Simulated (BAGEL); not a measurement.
**GeHBr (SMILES [GeH][Br]): HF/3-21G (density fitting with qzvpp-jkfit)**

What is the vertical ionisation energy of GeHBr at HF/3-21G (density fitting with qzvpp-jkfit)? 

The results are computed with BAGEL 1.2.2.

**1. The structure to begin with**

The species is GeHBr (3 atoms), meant as a singlet with charge 0. SMILES: `[GeH][Br]`. Geometry: relaxed at PBE0-D4/def2-TZVP.

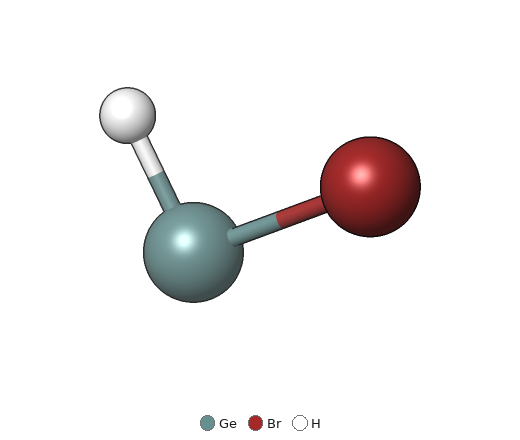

The structure, seen from a chosen angle (germanium teal, bromine red, hydrogen white).

**2. A single-point energy at HF/3-21G (density fitting with qzvpp-jkfit)**

Contents of input.json:

```json
{ "bagel" : [

{
  "title" : "molecule",
  "basis" : "3-21g",
  "df_basis" : "qzvpp-jkfit",
  "angstrom" : true,
  "geometry" : [
    { "atom" : "Ge", "xyz" : [    0.359400,   -0.859900,    0.094000 ] },
    { "atom" : "Br", "xyz" : [    0.673600,    1.417200,    0.525900 ] },
    { "atom" : "H", "xyz" : [   -1.044000,   -0.622200,   -0.633200 ] }
  ]
},
{
  "title" : "hf"
},
{
  "title" : "print",
  "file" : "orbitals.molden",
  "orbitals" : true
}

]}
```

Command:

```console
$ BAGEL_NUM_THREADS=1 BAGEL input.json > input.out
```

The log of the run:

```text
* using 1 threads per process

  ===============================================================
  ===============================================================

  *** Geometry ***

  { "atom" : "Ge", "xyz" : [      0.679168,     -1.624975,      0.177634 ] },
  { "atom" : "Br", "xyz" : [      1.272920,      2.678120,      0.993807 ] },
  { "atom" : "H", "xyz" : [     -1.972874,     -1.175788,     -1.196575 ] },

  Number of auxiliary basis functions:      550

  Since a DF basis is specified, we compute 2- and 3-index integrals:
    o Being stored without compression. Storage requirement is 0.009 GB

  Number of basis functions:       46
  Number of electrons      :       68

    * METHOD: MOLECULE                             0.62

  *** RHF ***

  === Nuclear Repulsion ===
   270.3653676676

      * DIIS with orbital gradients will be used.

  === RHF iteration (3-21g) ===
      0      -4625.93134910          0.00706381           0.12
      1      -4625.96187680          0.00246076           0.09
      2      -4625.96518208          0.00042882           0.12
      3      -4625.96539490          0.00009695           0.13
      4      -4625.96540629          0.00003507           0.13
      5      -4625.96540772          0.00000705           0.13
      6      -4625.96540778          0.00000168           0.11
      7      -4625.96540778          0.00000025           0.10
      8      -4625.96540778          0.00000006           0.10
      9      -4625.96540778          0.00000001           0.11
     10      -4625.96540778          0.00000000           0.12
    * SCF iteration converged.

    * Permanent dipole moment:
           (    0.233365,     0.978617,     0.238492) a.u.

    * METHOD: HF                                   1.74

    * METHOD: PRINT                                0.00

  ===============================================================
```

Run time: 2.9 s. Hardware: 1 thread of Intel Xeon at 2.50GHz (Skylake/Cascade Lake), shared host.

**3. The doublet cation**

Contents of input.json:

```json
{ "bagel" : [

{
  "title" : "molecule",
  "basis" : "3-21g",
  "df_basis" : "qzvpp-jkfit",
  "angstrom" : "true",
  "geometry" : [
    { "atom" : "Ge", "xyz" : [       0.359400,      -0.859900,       0.094000 ] },
    { "atom" : "Br", "xyz" : [       0.673600,       1.417200,       0.525900 ] },
    { "atom" : "H", "xyz" : [      -1.044000,      -0.622200,      -0.633200 ] }
  ]
},

{
  "title" : "uhf",
  "charge" : 1,
  "nopen" : 1
},

{
  "title" : "print",
  "file" : "orbitals.molden",
  "orbitals" : "true"
}

]}
```

Command:

```console
$ BAGEL_NUM_THREADS=1 BAGEL input.json > input.out
```

The log of the run:

```text
* using 1 threads per process

  ===============================================================
  ===============================================================

  *** Geometry ***

  { "atom" : "Ge", "xyz" : [      0.679168,     -1.624975,      0.177634 ] },
  { "atom" : "Br", "xyz" : [      1.272920,      2.678120,      0.993807 ] },
  { "atom" : "H", "xyz" : [     -1.972874,     -1.175788,     -1.196575 ] },

  Number of auxiliary basis functions:      550

  Since a DF basis is specified, we compute 2- and 3-index integrals:
    o Being stored without compression. Storage requirement is 0.009 GB

  Number of basis functions:       46
  Number of electrons      :       68

    * METHOD: MOLECULE                             0.48

  *** Open-shell HF ***

  === Nuclear Repulsion ===
   270.3653676676

      * DIIS with orbital gradients will be used.

  === UHF iteration (3-21g) ===
      0      -4625.55639501          0.02089071           0.22
      1      -4625.62156180          0.01337833           0.17
      2      -4625.63727408          0.00651784           0.18
      3      -4625.64286653          0.00091760           0.19
      4      -4625.64349840          0.00045898           0.19
      5      -4625.64368637          0.00021139           0.17
      6      -4625.64374818          0.00011392           0.16
      7      -4625.64377231          0.00007826           0.22
      8      -4625.64378382          0.00004629           0.24
      9      -4625.64378739          0.00002515           0.22
     10      -4625.64378797          0.00001597           0.22
     11      -4625.64378835          0.00001045           0.22
     12      -4625.64378849          0.00000527           0.22
     13      -4625.64378852          0.00000220           0.21
     14      -4625.64378853          0.00000112           0.21
     15      -4625.64378853          0.00000063           0.21
     16      -4625.64378853          0.00000043           0.20
     17      -4625.64378853          0.00000021           0.21
     18      -4625.64378853          0.00000017           0.19
     19      -4625.64378853          0.00000011           0.20
     20      -4625.64378853          0.00000003           0.15
     21      -4625.64378853          0.00000001           0.15
     22      -4625.64378853          0.00000001           0.17
    * SCF iteration converged.

    * S^2 (UHF) is 0.7790

    * Permanent dipole moment:
           (    0.383257,     2.220331,     0.462479) a.u.

    * METHOD: UHF                                  4.92

    * METHOD: PRINT                                0.00

  ===============================================================
```

Run time: 6 s. Hardware: 1 thread of Intel Xeon at 2.50GHz (Skylake/Cascade Lake), shared host.

**4. Outcome**

At HF/3-21G (density fitting with qzvpp-jkfit):

```
                                          quantity           value
                       singlet GeHBr: total energy  -4625.96541 Eh
                      singlet GeHBr: dipole moment          2.63 D
                        singlet GeHBr: HOMO energy        -9.32 eV
                        singlet GeHBr: LUMO energy        -0.21 eV
                      singlet GeHBr: HOMO–LUMO gap         9.11 eV
                      doublet cation: total energy  -4625.64379 Eh
                              doublet cation: ⟨S²⟩           0.779
vertical ionisation energy (to the doublet cation)        8.752 eV
```

What this shows: Removing an electron at fixed nuclei costs 8.75 eV (202 kcal/mol). The negative HOMO energy of the first species, 9.32 eV, lies 0.57 eV above that difference.
